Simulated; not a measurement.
**Nudged elastic band, with input and output: AlHBrCl2F**

System: AlHBrCl2F.
Method: RKS BHLYP-D4/def2-SVP.

It belongs to a series of runs on one base structure; here: band between the two ends.

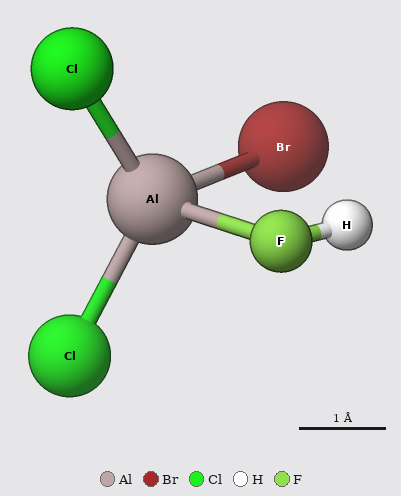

*The input geometry (ball-and-stick view, seen at a tilt). Sticks mark near contacts.*

**Input file**
```yaml
crystal:
  periodic: [false, false, false]
  atoms:
    - { symbol: Al, position_ang: [-0.225275, -0.351711, -0.437159] }
    - { symbol: Br, position_ang: [1.177465, 1.245315, -1.263864] }
    - { symbol: Cl, position_ang: [0.515141, -2.29446, -0.282474] }
    - { symbol: Cl, position_ang: [-2.274577, -0.039495, -0.659257] }
    - { symbol: H, position_ang: [0.699962, 1.076137, 1.257318] }
    - { symbol: F, position_ang: [0.107285, 0.364215, 1.385436] }
basis:
  gaussian: { orbitals: def2-SVP }
hamiltonian:
  xc: { name: BHLYP }
  dispersion: d4
neb:
  order_check: false
  images: 4
  f_tol: 0.05
  max_iterations: 60
  climbing: false
  final_atoms:
    - { symbol: Al, position_ang: [-0.49224651, -0.60017728, 0.05279689] }
    - { symbol: Br, position_ang: [1.1901645, 1.33767689, -0.80678161] }
    - { symbol: Cl, position_ang: [0.52103751, -2.33043032, -0.50813422] }
    - { symbol: Cl, position_ang: [-2.273917, -0.07104316, -0.88574967] }
    - { symbol: H, position_ang: [1.27105487, 1.66837383, 0.57385367] }
    - { symbol: F, position_ang: [-0.21609238, -0.00439897, 1.57401495] }
  initial_path:
    images:
      - { positions_ang: [[-0.225275, -0.351711, -0.437159], [1.177465, 1.245315, -1.263864], [0.515141, -2.29446, -0.282474], [-2.274577, -0.039495, -0.659257], [0.699962, 1.076137, 1.257318], [0.107285, 0.364215, 1.385436]] }
      - { positions_ang: [[-0.32563138, -0.46347401, -0.3756975], [1.22578679, 1.31177333, -1.18177471], [0.57039042, -2.29428104, -0.28838333], [-2.28869011, 0.01053228, -0.67039487], [0.72175659, 1.07536471, 1.08399317], [0.09638869, 0.36008573, 1.43225724]] }
      - { positions_ang: [[-0.42598776, -0.57523702, -0.314236], [1.27410859, 1.37823166, -1.09968543], [0.62563983, -2.29410209, -0.29429266], [-2.30280321, 0.06055956, -0.68153274], [0.74355117, 1.07459242, 0.91066834], [0.08549238, 0.35595647, 1.47907848]] }
      - { positions_ang: [[-0.47938206, -0.62493028, -0.21624482], [1.27664848, 1.39670403, -1.00826895], [0.62681914, -2.30129615, -0.33942471], [-2.30267121, 0.05424993, -0.72683127], [0.85776975, 1.19303979, 0.77397548], [0.0208169, 0.28223367, 1.51679427]] }
      - { positions_ang: [[-0.48581428, -0.61255378, -0.08172397], [1.23340649, 1.36719046, -0.90752528], [0.57392832, -2.31586324, -0.42377947], [-2.2882941, -0.00839661, -0.80629047], [1.06441231, 1.43070681, 0.67391458], [-0.09763774, 0.13891735, 1.54540461]] }
      - { positions_ang: [[-0.49224651, -0.60017728, 0.05279689], [1.1901645, 1.33767689, -0.80678161], [0.52103751, -2.33043032, -0.50813422], [-2.273917, -0.07104316, -0.88574967], [1.27105487, 1.66837383, 0.57385367], [-0.21609238, -0.00439897, 1.57401495]] }
```

Launch command:
```bash
dft run input.yaml --threads 2 --pin off --max-ram 3072MiB --backend cpu --events-out ev --progress --plain --runs-dir out
```

**Output**
```
Engine: dft, x86_64-unknown-linux-gnu
Functional definition: BHLYP
  parameter a = 0.5
  exchange = (1 - a)*b88_x + a*exact_x
  correlation = lyp_c
1033 factors; integrals over basis functions are off by at most 3.6e-4 eV
mean field evaluation 1: about -104404.9578 eV, gradient 2.5e1 eV
mean field evaluation 2: about -104405.4689 eV, gradient 2.2e1 eV
mean field evaluation 4: about -104406.3546 eV, gradient 6.4e-1 eV
mean field evaluation 8: about -104406.3790 eV, gradient 4.3e-2 eV
mean field evaluation 16: about -104406.3790 eV, gradient 2.2e-5 eV
mean field -104406.37904949 eV, -3836.8636608834 hartree, gradient 2.2e-5 eV, S^2 0.000000; 0 other end points of the search recorded, 0 dependent functions left out
the calculation of the forces begins
reference -104406.37921304 eV, -3836.8636668938 hartree; 46, 46 occupied and 59, 59 virtual orbitals, 1033 factors
1035 factors; integrals over basis functions are off by at most 1.2e-3 eV
mean field -104406.29125200 eV, -3836.8604343849 hartree, gradient 1.8e-5 eV, S^2 0.000000; 0 other end points of the search recorded, 0 dependent functions left out
[... from here on the field's lines of each further geometry are left out, up to the last ...]
NEB iter   1: max|band force component| = 3.076e0 eV/Å  barrier→ = 1.6291 eV  barrier← = 1.5380 eV  Δτ_max = 0.2000 Å  (151 SCF iters)
NEB iter   2: max|band force component| = 1.610e0 eV/Å  barrier→ = 0.5415 eV  barrier← = 0.4505 eV  Δτ_max = 0.2000 Å  (120 SCF iters)
NEB iter   3: max|band force component| = 2.076e0 eV/Å  barrier→ = 0.5221 eV  barrier← = 0.4311 eV  Δτ_max = 0.0932 Å  (118 SCF iters)
NEB iter   4: max|band force component| = 5.520e-1 eV/Å  barrier→ = 0.4014 eV  barrier← = 0.3104 eV  Δτ_max = 0.0428 Å  (119 SCF iters)
NEB iter   5: max|band force component| = 3.109e-1 eV/Å  barrier→ = 0.3712 eV  barrier← = 0.2802 eV  Δτ_max = 0.0296 Å  (122 SCF iters)
NEB iter   6: max|band force component| = 8.295e-2 eV/Å  barrier→ = 0.3663 eV  barrier← = 0.2753 eV  Δτ_max = 0.0049 Å  (110 SCF iters)
the calculation of the forces begins
reference -104406.25292005 eV, -3836.8590257120 hartree; 46, 46 occupied and 59, 59 virtual orbitals, 1035 factors
1033 factors; integrals over basis functions are off by at most 1.1e-3 eV
mean field -104406.01393784 eV, -3836.8502432775 hartree, gradient 1.5e-5 eV, S^2 0.000000; 1 other end points of the search recorded, 0 dependent functions left out
the calculation of the forces begins
reference -104406.01410378 eV, -3836.8502493760 hartree; 46, 46 occupied and 59, 59 virtual orbitals, 1033 factors
NEB iter   7: max|band force component| = 2.075e-2 eV/Å  barrier→ = 0.3655 eV  barrier← = 0.2745 eV  Δτ_max = 0.0000 Å  (200 SCF iters)
```

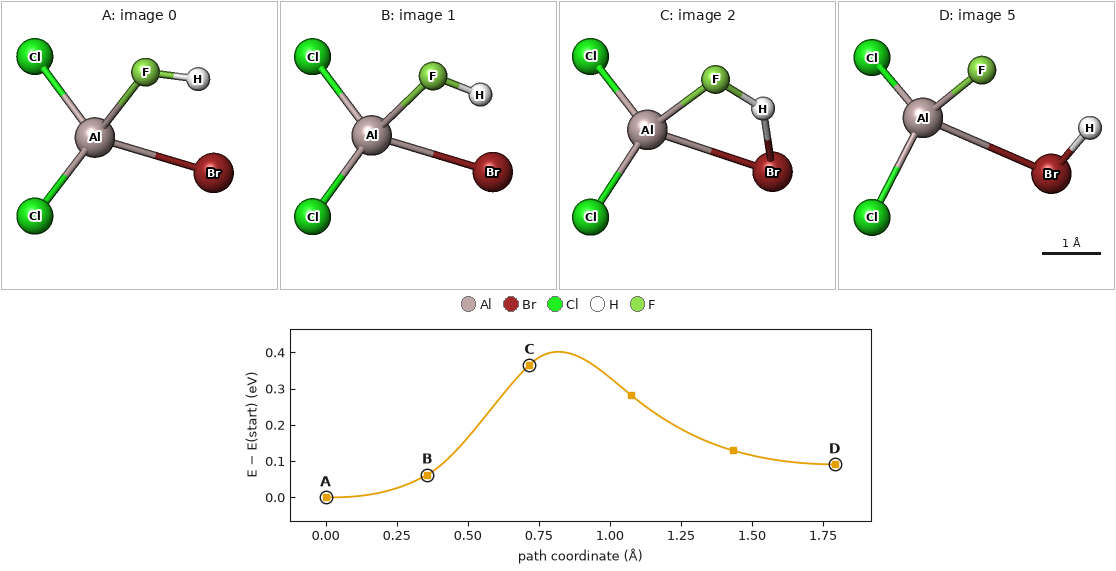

*Images of the last band (counted from 0; ball-and-stick, seen at a tilt) above the energy along the path; the line is a cubic interpolation that uses the forces.*

The highest image is number 2, 0.366 eV above the start and 0.275 eV above the end; the end lies 0.091 eV above the start. The path is 1.79 Å long. The band converged in 7 iterations.

```
Total energy: -104406.31727157 eV, -3836.8613905867 hartree
Atom 0 at    -0.327805    -0.434350    -0.172712 Å, force     0.151574     0.133865    -0.329870 eV/Å
Atom 1 at     1.207967     1.344896    -0.894784 Å, force    -0.042721    -0.082653    -0.173051 eV/Å
Atom 2 at     0.517098    -2.322755    -0.349512 Å, force    -0.017587     0.004318     0.072700 eV/Å
Atom 3 at    -2.292219    -0.052834    -0.726319 Å, force    -0.004996    -0.006611     0.072678 eV/Å
Atom 4 at     0.774043     1.083618     0.760017 Å, force    -0.310972    -0.308046     0.433277 eV/Å
Atom 5 at     0.120918     0.381426     1.383309 Å, force     0.224702     0.259127    -0.075733 eV/Å
Dipole moment:     0.181904     0.254452     0.179745 e Å
this run last wrote the band of iteration 7 to [file]
```

**The last band as extended XYZ (Å, eV, eV/Å)**
```
6
Properties=species:S:1:pos:R:3:forces:R:3 image=0 energy=-104406.68262
Al   -0.2253   -0.3517   -0.4372   -0.0008  -0.0017  -0.0036
Br    1.1775    1.2453   -1.2639    0.0040   0.0048  -0.0028
Cl    0.5151   -2.2945   -0.2825    0.0007  -0.0014  -0.0008
Cl   -2.2746   -0.0395   -0.6593   -0.0011   0.0004  -0.0011
H     0.7000    1.0761    1.2573    0.0230   0.0251  -0.0196
F     0.1073    0.3642    1.3854   -0.0259  -0.0271   0.0280
6
Properties=species:S:1:pos:R:3:forces:R:3 image=1 energy=-104406.61962
Al   -0.2636   -0.3832   -0.3368    0.0819   0.0630  -0.2107
Br    1.1891    1.2912   -1.0605   -0.0240  -0.0649  -0.2066
Cl    0.5101   -2.3143   -0.3040   -0.0084   0.0136   0.0463
Cl   -2.2875   -0.0541   -0.6893    0.0062   0.0016   0.0487
H     0.7191    1.0588    0.9975   -0.0750  -0.0386   0.3125
F     0.1328    0.4015    1.3931    0.0193   0.0252   0.0097
6
Properties=species:S:1:pos:R:3:forces:R:3 image=2 energy=-104406.31711
Al   -0.3278   -0.4344   -0.1727    0.1516   0.1339  -0.3299
Br    1.2080    1.3449   -0.8948   -0.0427  -0.0827  -0.1731
Cl    0.5171   -2.3228   -0.3495   -0.0176   0.0043   0.0727
Cl   -2.2922   -0.0528   -0.7263   -0.0050  -0.0066   0.0727
H     0.7740    1.0836    0.7600   -0.3110  -0.3080   0.4333
F     0.1209    0.3814    1.3833    0.2247   0.2591  -0.0757
6
Properties=species:S:1:pos:R:3:forces:R:3 image=3 energy=-104406.40073
Al   -0.3895   -0.4906   -0.0537   -0.1124  -0.0977   0.2501
Br    1.2283    1.3801   -0.8331    0.0329   0.0531   0.0716
Cl    0.5285   -2.3219   -0.3883    0.0166  -0.0111  -0.0620
Cl   -2.2878   -0.0463   -0.7662   -0.0044   0.0059  -0.0660
H     0.9149    1.2324    0.6077    0.2759   0.2933  -0.2899
F     0.0056    0.2463    1.4335   -0.2087  -0.2437   0.0963
6
Properties=species:S:1:pos:R:3:forces:R:3 image=4 energy=-104406.55317
Al   -0.4518   -0.5556    0.0191   -0.0368  -0.0371   0.0498
Br    1.2241    1.3756   -0.8290   -0.0097  -0.0140  -0.0149
Cl    0.5291   -2.3250   -0.4556   -0.0039  -0.0077  -0.0305
Cl   -2.2795   -0.0553   -0.8339   -0.0015  -0.0092  -0.0305
H     1.0865    1.4428    0.5923    0.1171   0.1409  -0.0238
F    -0.1085    0.1175    1.5071   -0.0652  -0.0728   0.0499
6
Properties=species:S:1:pos:R:3:forces:R:3 image=5 energy=-104406.59161
Al   -0.4922   -0.6002    0.0528   -0.0008  -0.0038  -0.0174
Br    1.1902    1.3377   -0.8068    0.0009  -0.0005  -0.0091
Cl    0.5210   -2.3304   -0.5081   -0.0166   0.0127  -0.0014
Cl   -2.2739   -0.0710   -0.8858    0.0159  -0.0135   0.0031
H     1.2711    1.6684    0.5739    0.0019   0.0032   0.0055
F    -0.2161   -0.0044    1.5740   -0.0012   0.0018   0.0194
```

**Key numbers**

| quantity | value |
| --- | --- |
| outcome | converged |
| highest image above the start | 0.365 eV |
| highest image above the end | 0.275 eV |
| hardware | 2 threads of AMD EPYC (Zen 3), 16 GiB of memory available, shared host |
| wall time | 72 s (CPU time 2.3 min) |
| peak memory | 0.28 GiB |

Whether the highest image is a saddle point, and of what order, was not checked.
